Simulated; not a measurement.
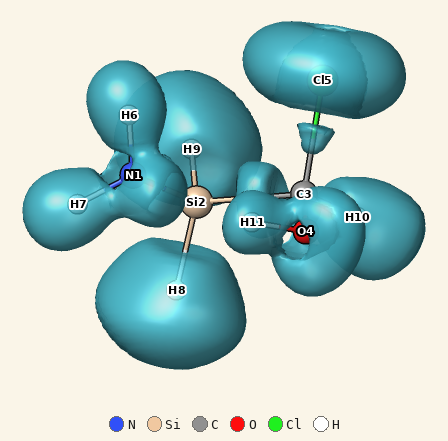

*CH₆ClNOSi (SMILES N[SiH2]C(O)Cl). Isosurface of the ELF at 0.8 (cyan), seen from one side. Core shells and regions of very low density are left out.*

Geometry: PBE0-D4/def2-TZVP.

Method: RKS PBE0-D4/def2-TZVPP.

```yaml
atoms:
  - { symbol: N, position_ang: [-1.4059, -0.2004, -0.5570] }
  - { symbol: Si, position_ang: [0.2792, -0.0747, -0.9068] }
  - { symbol: C, position_ang: [1.0129, 0.1889, 0.8225] }
  - { symbol: O, position_ang: [0.4675, -0.6805, 1.7325] }
  - { symbol: Cl, position_ang: [0.5819, 1.9429, 1.2263] }
  - { symbol: H, position_ang: [-1.9234, 0.6368, -0.3346] }
  - { symbol: H, position_ang: [-1.9731, -0.8422, -1.0871] }
  - { symbol: H, position_ang: [0.6911, -1.3935, -1.4553] }
  - { symbol: H, position_ang: [0.6982, 1.0198, -1.8177] }
  - { symbol: H, position_ang: [2.0965, 0.1595, 0.9186] }
  - { symbol: H, position_ang: [-0.4596, -0.8135, 1.4794] }
```

Identify the bonds, lone pairs and shells in this picture.

Answer. At this value the surface marks out one region between bonded C–Cl atoms (shared pairs), one region between bonded C–Si atoms (shared pairs), three regions around hydrogen nuclei, one ring or bowl of non-bonding electrons around Cl, one joined region spread over several atoms (H, N), in which their bonds and any lone pairs are merged and one joined region spread over several atoms (H, O), in which their bonds and any lone pairs are merged.

Values along some short contacts:
C–O (1.37 Å): the ELF peaks at about 0.90 between the atoms; a polar covalent bond. Si–N (1.73 Å): the ELF peaks at about 0.90 between the atoms, as expected for a shared but strongly polarised pair.

The PBE0-D4/def2-TZVPP single point behind this (11 atoms in its input) needed 3.7 s on 4 threads of Arm Neoverse V2. The command was `dft run in.yaml --threads 4 --pin off --events-out ev --progress --plain --max-ram 10444MiB`. The host was shared, so the time is rough. The program was a development build.
